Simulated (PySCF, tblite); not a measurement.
# CH₅FN₂O, a complex of two parts: infrared bands, NMR shifts, interaction energy and electronic excitations, part 3 of 4

tblite 0.8.0 and PySCF 2.14.0. Atoms count from 0, parts from 1.

### 7 Excited states and response: PBE0/def2-SVPD

The job: settings as JSON, then the geometry in Å.

```
{"job": {"kind": "uv", "xc": "PBE0", "basis": "def2-SVPD", "nstates": 6, "ntriplets": 2, "ip": false}, "charge": 0, "multiplicity": 1, "parts": [{"atoms": "0-7", "charge": 0, "multiplicity": 1}, {"atoms": "8-9", "charge": 0, "multiplicity": 1}]}
N      1.161567    -0.155251    -0.050388
C      0.024244     0.570297     0.136767
N     -1.147716    -0.019565    -0.201149
O      0.075035     1.716612     0.594711
H      1.126413    -1.160852    -0.136541
H      2.002339     0.245726     0.342071
H     -1.957949     0.599940    -0.160378
H     -1.177155    -0.836609    -0.792400
F     -2.292161     2.405373     0.379160
H     -1.339995     2.316601     0.537299
```

Method: TDDFT PBE0/def2-SVPD, vertical, gas phase, core orbitals frozen in the response.

What it wrote:

```text
coarse grid: 8488 points
cycle   1  E = -325.0096660596  dE =  6.399e-01  |g| = 8.532e-01  |ddm| = 3.773e+00
cycle   2  E = -324.7258504682  dE =  2.838e-01  |g| = 1.496e+00  |ddm| = 2.302e+00
cycle   3  E = -325.1387304530  dE = -4.129e-01  |g| = 2.296e-01  |ddm| = 1.501e+00
cycle   4  E = -325.1485826433  dE = -9.852e-03  |g| = 5.688e-02  |ddm| = 2.823e-01
cycle   5  E = -325.1491205800  dE = -5.379e-04  |g| = 1.440e-02  |ddm| = 6.280e-02
cycle   6  E = -325.1491594784  dE = -3.890e-05  |g| = 3.958e-03  |ddm| = 1.913e-02
cycle   7  E = -325.1491623045  dE = -2.826e-06  |g| = 7.778e-04  |ddm| = 3.869e-03
final grid: 82864 points
cycle   8  E = -325.1850348769  dE = -3.481e-05  |g| = 1.066e-02  |ddm| = 8.057e-02
cycle   9  E = -325.1849859377  dE =  4.894e-05  |g| = 1.911e-02  |ddm| = 2.736e-02
cycle  10  E = -325.1850570952  dE = -7.116e-05  |g| = 1.595e-03  |ddm| = 1.782e-02
cycle  11  E = -325.1850575861  dE = -4.909e-07  |g| = 1.997e-04  |ddm| = 1.851e-03
cycle  12  E = -325.1850575923  dE = -6.218e-09  |g| = 1.098e-04  |ddm| = 4.443e-04
cycle  13  E = -325.1850575944  dE = -2.134e-09  |g| = 2.629e-05  |ddm| = 1.016e-04
cycle  14  E = -325.1850575946  dE = -1.243e-10  |g| = 5.102e-06  |ddm| = 3.113e-05
converged SCF energy = -325.1850575946

Static polarisability (au): isotropic 39.975, principal 28.120 42.730 49.075

Singlet excitations
state   eV       nm        f      main configurations
  1   7.1783    172.7   0.00036   H->L 0.39, H-1->L 0.34, H-2->L+1 0.12
  2   7.1967    172.3   0.00324   H-2->L+1 0.37, H->L 0.28, H-1->L+1 0.24
  3   7.4128    167.3   0.01309   H-1->L 0.58, H->L 0.29
  4   7.8315    158.3   0.00402   H-2->L 0.81
  5   7.9402    156.1   0.21735   H->L+1 0.65, H-1->L+1 0.20, H-2->L 0.09
  6   8.2179    150.9   0.16942   H-1->L+1 0.40, H-2->L+1 0.32, H->L+1 0.13

Triplet excitations (Tamm-Dancoff, eV): 6.3725 6.7224

== part 1 alone, relaxed ==
coarse grid: 6776 points
cycle   1  E = -224.7158697734  dE =  6.520e-01  |g| = 8.172e-01  |ddm| = 3.433e+00
cycle   2  E = -224.2756764688  dE =  4.402e-01  |g| = 1.687e+00  |ddm| = 2.526e+00
cycle   3  E = -224.8459800111  dE = -5.703e-01  |g| = 1.984e-01  |ddm| = 1.709e+00
cycle   4  E = -224.8534411512  dE = -7.461e-03  |g| = 6.874e-02  |ddm| = 3.823e-01
cycle   5  E = -224.8543922936  dE = -9.511e-04  |g| = 7.533e-03  |ddm| = 1.061e-01
cycle   6  E = -224.8544035712  dE = -1.128e-05  |g| = 3.026e-03  |ddm| = 1.261e-02
cycle   7  E = -224.8544056967  dE = -2.126e-06  |g| = 4.224e-04  |ddm| = 3.949e-03
final grid: 65888 points
cycle   8  E = -224.8807977548  dE = -6.904e-06  |g| = 1.090e-02  |ddm| = 5.374e-02
cycle   9  E = -224.8807383221  dE =  5.943e-05  |g| = 2.056e-02  |ddm| = 3.124e-02
cycle  10  E = -224.8808207725  dE = -8.245e-05  |g| = 1.555e-03  |ddm| = 1.892e-02
cycle  11  E = -224.8808212594  dE = -4.869e-07  |g| = 1.172e-04  |ddm| = 1.852e-03
cycle  12  E = -224.8808212622  dE = -2.784e-09  |g| = 6.968e-05  |ddm| = 4.040e-04
cycle  13  E = -224.8808212633  dE = -1.041e-09  |g| = 1.538e-05  |ddm| = 9.320e-05
cycle  14  E = -224.8808212633  dE = -5.429e-11  |g| = 3.038e-06  |ddm| = 2.003e-05
converged SCF energy = -224.8808212633

Static polarisability (au): isotropic 34.754, principal 25.048 39.378 39.836

Singlet excitations
state   eV       nm        f      main configurations
  1   6.5653    188.8   0.00141   H->L+1 0.80, H-1->L+1 0.10
  2   6.8087    182.1   0.02031   H->L 0.97
  3   7.0825    175.1   0.00079   H-2->L 0.96
  4   7.2730    170.5   0.02899   H-1->L 0.96
  5   7.8673    157.6   0.07340   H-1->L+1 0.46, H->L+2 0.30, H->L+1 0.18
  6   7.8973    157.0   0.13832   H-2->L+1 0.96

Triplet excitations (Tamm-Dancoff, eV): 6.0444 6.3490

== part 2 alone, relaxed ==
coarse grid: 1712 points
cycle   1  E = -100.2356971062  dE = -4.985e-02  |g| = 4.327e-01  |ddm| = 9.802e-01
cycle   2  E = -100.2075687041  dE =  2.813e-02  |g| = 6.198e-01  |ddm| = 5.821e-01
cycle   3  E = -100.2687111293  dE = -6.114e-02  |g| = 2.324e-02  |ddm| = 3.262e-01
cycle   4  E = -100.2687964368  dE = -8.531e-05  |g| = 2.419e-03  |ddm| = 1.527e-02
cycle   5  E = -100.2687972505  dE = -8.138e-07  |g| = 2.283e-04  |ddm| = 1.185e-03
final grid: 16976 points
cycle   6  E = -100.2787949778  dE = -9.319e-06  |g| = 2.475e-03  |ddm| = 9.473e-03
cycle   7  E = -100.2787941863  dE =  7.915e-07  |g| = 3.396e-03  |ddm| = 2.812e-03
cycle   8  E = -100.2787959891  dE = -1.803e-06  |g| = 3.130e-05  |ddm| = 1.755e-03
cycle   9  E = -100.2787959894  dE = -3.142e-10  |g| = 5.034e-06  |ddm| = 4.137e-05
converged SCF energy = -100.2787959894

Static polarisability (au): isotropic 5.454, principal 4.999 4.999 6.364

Singlet excitations
state   eV       nm        f      main configurations
  1  10.3094    120.3   0.03145   H->L 0.78, H-1->L 0.21
  2  10.3094    120.3   0.03145   H-1->L 0.78, H->L 0.21
  3  14.2045     87.3   0.14062   H-2->L 0.80, H->L+2 0.08, H-1->L+3 0.08
  4  14.3358     86.5   0.00000   H->L+2 0.49, H-1->L+3 0.49
  5  14.3358     86.5   0.00000   H->L+3 0.50, H-1->L+2 0.49
  6  14.3408     86.5   0.00000   H-1->L+2 0.45, H->L+3 0.44

Triplet excitations (Tamm-Dancoff, eV): 9.7701 9.7701
```

It took 22 s on 1 thread of Intel Xeon Platinum 8259CL at 2.50GHz, shared host; peak memory 0.57 GiB.

The orbitals next to the gap, with their largest atomic shares:

```tsv
orbital	eV	atoms
HOMO−3	-10.60	F8 93 %, H9 5 %
HOMO−2	-8.84	O3 63 %, N0 12 %, C1 9 %
HOMO−1	-8.57	N0 44 %, O3 34 %, C1 9 %
HOMO	-8.46	N2 54 %, O3 21 %, C1 10 %
LUMO	0.14	H4 24 %, C1 18 %, H7 17 %
LUMO+1	0.64	C1 34 %, O3 21 %, N2 13 %
LUMO+2	1.49	H5 26 %, H7 22 %, O3 13 %
```

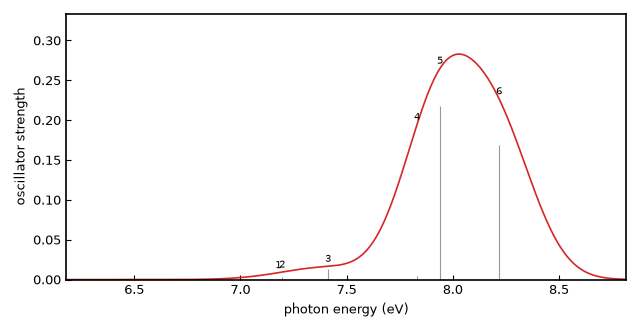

Absorption spectrum from the 6 singlet states computed; above the last one it falls off for lack of states. Lines are broadened to a width of 0.40 eV (Gaussian).

Ground-state properties from the same run:

```tsv
property	computed
dipole moment (D)	5.77
polarisability (Å³)	5.92
HOMO–LUMO gap (eV)	8.60
−ε(HOMO) (eV)	8.46
```

What binding changes (parts relaxed alone, same level, their own basis):

```tsv
part	S1 alone (eV)	f	α alone (Å³)
1	6.57	0.001	5.15
2	10.31	0.031	0.81
```

### 8 Counterpoise and decomposition: BLYP-D3(BJ)/def2-TZVP

The job: settings as JSON, then the geometry in Å.

```
{"job": {"kind": "inter", "xc": "BLYP", "basis": "def2-TZVP", "disp": "d3bj"}, "charge": 0, "multiplicity": 1, "parts": [{"atoms": "0-7", "charge": 0, "multiplicity": 1}, {"atoms": "8-9", "charge": 0, "multiplicity": 1}]}
N      1.161567    -0.155251    -0.050388
C      0.024244     0.570297     0.136767
N     -1.147716    -0.019565    -0.201149
O      0.075035     1.716612     0.594711
H      1.126413    -1.160852    -0.136541
H      2.002339     0.245726     0.342071
H     -1.957949     0.599940    -0.160378
H     -1.177155    -0.836609    -0.792400
F     -2.292161     2.405373     0.379160
H     -1.339995     2.316601     0.537299
```

Level: BLYP-D3(BJ)/def2-TZVP interaction energy, counterpoise and uncorrected, gas phase.

What it wrote:

```text
part 1, own basis, geometry of the cluster
coarse grid: 6776 points
cycle   1  E = -225.1038059793  dE =  6.859e-01  |g| = 1.062e+00  |ddm| = 2.124e+00
cycle   2  E = -221.6304229841  dE =  3.473e+00  |g| = 3.128e+00  |ddm| = 1.502e+01
cycle   3  E = -225.1430768106  dE = -3.513e+00  |g| = 8.775e-01  |ddm| = 1.500e+01
cycle   4  E = -225.3034868218  dE = -1.604e-01  |g| = 2.495e-01  |ddm| = 5.360e-01
cycle   5  E = -225.3173209317  dE = -1.383e-02  |g| = 8.044e-02  |ddm| = 3.317e-01
cycle   6  E = -225.3183436704  dE = -1.023e-03  |g| = 2.257e-02  |ddm| = 6.740e-02
cycle   7  E = -225.3183996235  dE = -5.595e-05  |g| = 1.580e-02  |ddm| = 1.985e-02
cycle   8  E = -225.3184486684  dE = -4.904e-05  |g| = 3.776e-03  |ddm| = 9.411e-03
cycle   9  E = -225.3184516358  dE = -2.967e-06  |g| = 5.111e-04  |ddm| = 3.189e-03
final grid: 65888 points
cycle  10  E = -225.3094486217  dE = -4.050e-05  |g| = 9.925e-03  |ddm| = 4.038e-02
cycle  11  E = -225.3093785212  dE =  7.010e-05  |g| = 2.129e-02  |ddm| = 1.574e-02
cycle  12  E = -225.3094623558  dE = -8.383e-05  |g| = 5.057e-03  |ddm| = 1.461e-02
cycle  13  E = -225.3094671811  dE = -4.825e-06  |g| = 4.214e-04  |ddm| = 5.356e-03
cycle  14  E = -225.3094672118  dE = -3.073e-08  |g| = 1.965e-04  |ddm| = 4.206e-04
cycle  15  E = -225.3094672201  dE = -8.298e-09  |g| = 4.223e-05  |ddm| = 1.686e-04
cycle  16  E = -225.3094672204  dE = -3.529e-10  |g| = 1.465e-05  |ddm| = 3.341e-05
converged SCF energy = -225.3094672204

part 2, own basis, geometry of the cluster
coarse grid: 1712 points
cycle   1  E = -100.4261773775  dE = -8.453e-03  |g| = 5.673e-01  |ddm| = 6.667e-01
cycle   2  E = -100.2727184171  dE =  1.535e-01  |g| = 1.177e+00  |ddm| = 7.999e-01
cycle   3  E = -100.4780705867  dE = -2.054e-01  |g| = 2.376e-02  |ddm| = 5.286e-01
cycle   4  E = -100.4781557456  dE = -8.516e-05  |g| = 7.733e-03  |ddm| = 1.566e-02
cycle   5  E = -100.4781635374  dE = -7.792e-06  |g| = 1.102e-03  |ddm| = 3.323e-03
final grid: 16976 points
cycle   6  E = -100.4782392652  dE = -3.826e-05  |g| = 1.778e-03  |ddm| = 8.449e-03
cycle   7  E = -100.4782393771  dE = -1.119e-07  |g| = 1.567e-03  |ddm| = 1.505e-03
cycle   8  E = -100.4782396353  dE = -2.582e-07  |g| = 9.771e-04  |ddm| = 1.036e-03
cycle   9  E = -100.4782397589  dE = -1.236e-07  |g| = 1.540e-05  |ddm| = 3.773e-04
cycle  10  E = -100.4782397590  dE = -2.346e-11  |g| = 3.892e-06  |ddm| = 7.450e-06
converged SCF energy = -100.4782397590

part 1, own basis, relaxed alone
coarse grid: 6776 points
cycle   1  E = -225.1136814257  dE =  6.711e-01  |g| = 1.048e+00  |ddm| = 2.131e+00
cycle   2  E = -221.8466989322  dE =  3.267e+00  |g| = 3.049e+00  |ddm| = 1.544e+01
cycle   3  E = -225.1350278174  dE = -3.288e+00  |g| = 9.004e-01  |ddm| = 1.543e+01
cycle   4  E = -225.3053685868  dE = -1.703e-01  |g| = 2.437e-01  |ddm| = 5.332e-01
cycle   5  E = -225.3190592364  dE = -1.369e-02  |g| = 7.563e-02  |ddm| = 3.359e-01
cycle   6  E = -225.3200041183  dE = -9.449e-04  |g| = 1.395e-02  |ddm| = 6.152e-02
cycle   7  E = -225.3200416210  dE = -3.750e-05  |g| = 6.686e-03  |ddm| = 1.407e-02
cycle   8  E = -225.3200488294  dE = -7.208e-06  |g| = 2.921e-03  |ddm| = 4.499e-03
final grid: 65888 points
cycle   9  E = -225.3111070927  dE = -4.092e-05  |g| = 1.046e-02  |ddm| = 4.190e-02
cycle  10  E = -225.3110617216  dE =  4.537e-05  |g| = 1.813e-02  |ddm| = 2.030e-02
cycle  11  E = -225.3111261439  dE = -6.442e-05  |g| = 4.186e-03  |ddm| = 1.143e-02
cycle  12  E = -225.3111295790  dE = -3.435e-06  |g| = 4.481e-04  |ddm| = 4.104e-03
cycle  13  E = -225.3111295966  dE = -1.759e-08  |g| = 3.299e-04  |ddm| = 3.980e-04
cycle  14  E = -225.3111296182  dE = -2.163e-08  |g| = 5.271e-05  |ddm| = 1.995e-04
cycle  15  E = -225.3111296187  dE = -5.324e-10  |g| = 2.402e-05  |ddm| = 5.035e-05
converged SCF energy = -225.3111296187

part 2, own basis, relaxed alone
coarse grid: 1712 points
cycle   1  E = -100.4294981596  dE =  1.647e-02  |g| = 5.685e-01  |ddm| = 6.850e-01
cycle   2  E = -100.2976491580  dE =  1.318e-01  |g| = 1.124e+00  |ddm| = 7.710e-01
cycle   3  E = -100.4797337792  dE = -1.821e-01  |g| = 2.252e-02  |ddm| = 5.011e-01
cycle   4  E = -100.4798107685  dE = -7.699e-05  |g| = 6.826e-03  |ddm| = 1.507e-02
cycle   5  E = -100.4798167878  dE = -6.019e-06  |g| = 8.993e-04  |ddm| = 2.957e-03
final grid: 16976 points
cycle   6  E = -100.4790657848  dE = -3.156e-05  |g| = 3.856e-03  |ddm| = 7.383e-03
cycle   7  E = -100.4790622586  dE =  3.526e-06  |g| = 6.483e-03  |ddm| = 4.258e-03
cycle   8  E = -100.4790680849  dE = -5.826e-06  |g| = 3.952e-04  |ddm| = 2.712e-03
cycle   9  E = -100.4790681035  dE = -1.859e-08  |g| = 1.307e-05  |ddm| = 1.827e-04
cycle  10  E = -100.4790681035  dE = -2.338e-11  |g| = 1.869e-06  |ddm| = 5.312e-06
converged SCF energy = -100.4790681035

cluster
final grid: 82864 points
cycle   1  E = -325.8105607099  dE = -3.326e-02  |g| = 9.708e-02  |ddm| = 9.168e-01
cycle   2  E = -325.8057531089  dE =  4.808e-03  |g| = 1.902e-01  |ddm| = 1.969e-01
cycle   3  E = -325.8121403850  dE = -6.387e-03  |g| = 5.245e-02  |ddm| = 1.379e-01
cycle   4  E = -325.8125770346  dE = -4.366e-04  |g| = 1.295e-02  |ddm| = 3.781e-02
cycle   5  E = -325.8126061440  dE = -2.911e-05  |g| = 2.756e-03  |ddm| = 1.034e-02
cycle   6  E = -325.8126071889  dE = -1.045e-06  |g| = 1.303e-03  |ddm| = 2.068e-03
cycle   7  E = -325.8126075366  dE = -3.477e-07  |g| = 2.562e-04  |ddm| = 9.703e-04
cycle   8  E = -325.8126075462  dE = -9.603e-09  |g| = 1.125e-04  |ddm| = 1.828e-04
cycle   9  E = -325.8126075486  dE = -2.416e-09  |g| = 1.771e-05  |ddm| = 8.145e-05
cycle  10  E = -325.8126075486  dE = -5.548e-11  |g| = 7.122e-06  |ddm| = 1.307e-05
converged SCF energy = -325.8126075486

part 1 in the basis of the cluster
final grid: 82864 points
cycle   1  E = -225.3098669237  dE = -4.078e-04  |g| = 3.274e-03  |ddm| = 3.737e-01
cycle   2  E = -225.3098574237  dE =  9.500e-06  |g| = 7.966e-03  |ddm| = 1.227e-02
cycle   3  E = -225.3098688482  dE = -1.142e-05  |g| = 1.328e-03  |ddm| = 7.094e-03
cycle   4  E = -225.3098692163  dE = -3.681e-07  |g| = 2.287e-04  |ddm| = 8.864e-04
cycle   5  E = -225.3098692257  dE = -9.399e-09  |g| = 8.685e-05  |ddm| = 2.247e-04
cycle   6  E = -225.3098692268  dE = -1.090e-09  |g| = 4.128e-05  |ddm| = 6.331e-05
cycle   7  E = -225.3098692271  dE = -3.818e-10  |g| = 5.553e-06  |ddm| = 3.241e-05
converged SCF energy = -225.3098692271

part 2 in the basis of the cluster
final grid: 82864 points
cycle   1  E = -100.4802232442  dE = -1.987e-03  |g| = 1.874e-02  |ddm| = 4.328e-01
cycle   2  E = -100.4800672633  dE =  1.560e-04  |g| = 3.872e-02  |ddm| = 2.949e-02
cycle   3  E = -100.4802797874  dE = -2.125e-04  |g| = 1.357e-03  |ddm| = 1.832e-02
cycle   4  E = -100.4802801067  dE = -3.192e-07  |g| = 1.691e-04  |ddm| = 9.374e-04
cycle   5  E = -100.4802801108  dE = -4.106e-09  |g| = 2.337e-05  |ddm| = 1.021e-04
cycle   6  E = -100.4802801108  dE = -8.052e-11  |g| = 3.051e-06  |ddm| = 1.133e-05
converged SCF energy = -100.4802801108

Interaction energy (kcal/mol)
  counterpoise      -15.823
  uncorrected       -17.363
  dispersion part    -1.730
  deformation         1.575
  binding           -14.248

Decomposition of the uncorrected value (kcal/mol)
  electrostatic     -30.204
  Pauli              36.726
  orbital           -22.154
  dispersion         -1.730

Charge of each part in the cluster: 0.053 -0.053
```

Wall time 44 s (1 thread of Intel Xeon Platinum 8259CL at 2.50GHz, shared host); peak memory 0.53 GiB.

In short: -15.82 kcal/mol with counterpoise, basis-set superposition error 1.54.

[end of part 3 of 4]
